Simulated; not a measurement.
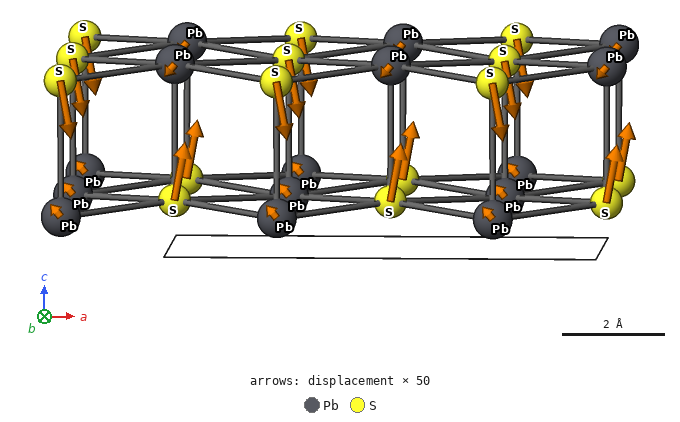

This is a relaxation of a slab of composition PbS. The starting structure is drawn; orange arrows show the displacements (the part carried along by the change of the cell is left out), magnified 50 times.

The picture is a ball-and-stick view of the 2 × 1 repeat of the cell, outlined in the plane, without the vacuum, seen from a free direction.

These are results of an electronic-structure code, DFT, PBEsol, plane waves, PAW, not measurements.

Input
```yaml
crystal:
  lattice:
    - [4.2484874578, 0.0, 0.0]
    - [0.0, 4.2428742995, 0.0]
    - [0.0, 0.0, 28.8670375036]
  atoms:
    - { symbol: Pb, position: [0.0511197503, 0.0, 0.3778256117] }
    - { symbol: S, position: [0.5488802497, 0.5, 0.3736008345] }
    - { symbol: Pb, position: [0.5511197503, 0.5, 0.2803645471] }
    - { symbol: S, position: [0.0488802497, 0.0, 0.2845893243] }
  periodic: [true, true, false]
kpoints:
  mp_grid: { grid: [6, 6, 1] }
hamiltonian:
  xc: pbesol
scf:
  occupations: { method: fermi_dirac, width: 0.02 }
relax:
  f_tol: 0.005
  cell: {}
output:
  write_density: true
  write_potential: true
  elf: true
  volumetric_format: npy
```

Run as
```bash
dft run input.yaml --threads 4 --pin off --max-ram 5529MiB --backend cpu --events-out ev --progress --plain --runs-dir out
```

Question: Atoms of which element are displaced furthest, and by how much?

Answer: Sulfur: up to 0.024 Å, against 0.007 Å for lead.

Question: What did the optimiser do to the structure, and how much energy did it gain?

Answer: The energy falls by 40.8 meV per cell of the calculation in 4 accepted moves (5 points after the start). Largest force component: 0.25 eV/Å at the start, 0.00099 eV/Å at the end. At 1 point the geometry stayed and the basis and grid were re-selected for the new cell (energy shift of 0.3 meV per cell of the calculation at most each time). The largest moves relative to the cell and the layer's centre, 0.024 Å, are those of S2 and S4. S2 goes at 10° to the normal (−c side). Largest moves by element: S 0.024 Å, Pb 0.007 Å. In the plane the drawn cell goes a 8.497 → 8.335 Å (−1.9 %), b 4.243 → 4.167 Å (−1.8 %). Near-neighbour distances that change, for instance: Pb1–S2 3.011 → 2.951 Å, Pb1–S4 2.691 → 2.663 Å. The run took 31 s on 4 threads of Arm Neoverse V2, on a shared host, peak memory 0.78 GiB.
